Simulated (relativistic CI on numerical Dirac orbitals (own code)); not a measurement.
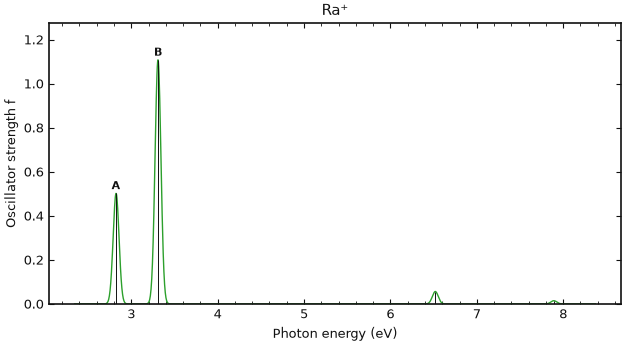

The plot shows absorption lines from the lowest level (oscillator strengths f) for Ra⁺ (radium, Z = 88). Method of calculation: relativistic CI on Dirac orbitals, KLI exchange-only orbitals, Breit term, model QED, valence Slater integrals scaled by 0.85, configurations tied to the tabulated ionisation limit (in-house radial CI code). The envelope is a Gaussian of full width 0.08 eV, scaled to the tallest stick.

Give upper and lower level, position and strength of each lettered line.

A: 7p ²P°₁/₂ ← 7s ²S₁/₂, 2.824 eV, f = 0.50; B: 7p ²P°₃/₂ ← 7s ²S₁/₂, 3.310 eV, f = 1.1. The strongest, B, lies in the ultraviolet region.

Note: configurations built on the next ion are tied to the tabulated ionisation energy, low ones can still be off by several thousand cm⁻¹ and the others by 10000 or more; rates and lifetimes follow the computed energies and can be off by orders of magnitude; one shift a configuration: terms inside it, and wavelengths, can be off by thousands of cm⁻¹; only a limited list of configurations is included, so lower levels can be missing.

Cost: the run behind this took 6.5 s of wall time on one thread (processor not recorded).
